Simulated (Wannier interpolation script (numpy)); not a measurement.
# Spin Hall conductance of a honeycomb TlBi sheet capped with I on both sides

Honeycomb TlBi sheet capped with I on both sides, a = 5.222 Å in the plane, relaxed without spin–orbit coupling. Bands with spin–orbit coupling from PBE in the unnamed code were turned into Wannier functions on 3 × 3 × 1 k-points and interpolated to 117 × 117 × 1 for the sum, with Fermi occupations at 100 K. The spin points along the normal z, the current along x and the field along y; exchanging x and y turns the sign.

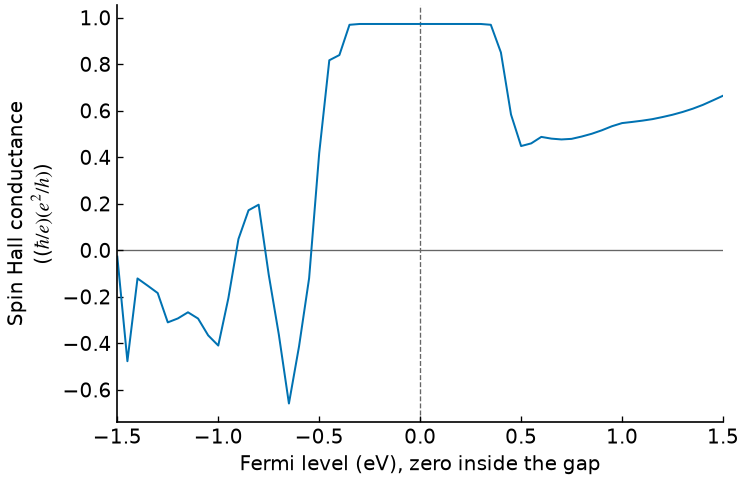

With the Fermi level in the gap the spin Hall conductance is 0.97 (ħ/e)(e²/h). The Z₂ index of the filled bands is 1, so at this level of theory the sheet is a quantum spin Hall insulator. If the spin along the normal were conserved, the plateau would lie at exactly 1 in size; spin–orbit mixing and small errors of the model move it. Functionals of this kind can err on the order of bands near so small a gap, so a hybrid functional may find an ordinary insulator. Moving along the axis means filling or emptying the same bands, so it only hints at what an alloy would do. Impurity scattering (skew scattering, side jump) isn't included. Whether such a sheet can be made isn't tested here.

Values given without a source come from calculations.

Measured cost: 17 s on 4 threads of Arm Neoverse V2, shared host (Wannier interpolation script, sums over meshes up to 117×117×1, PBE, spin-orbit, TlBiI2, 4 atoms, k-mesh 3×3×1, cutoff 760 eV). The earlier runs whose files it reads are not counted.
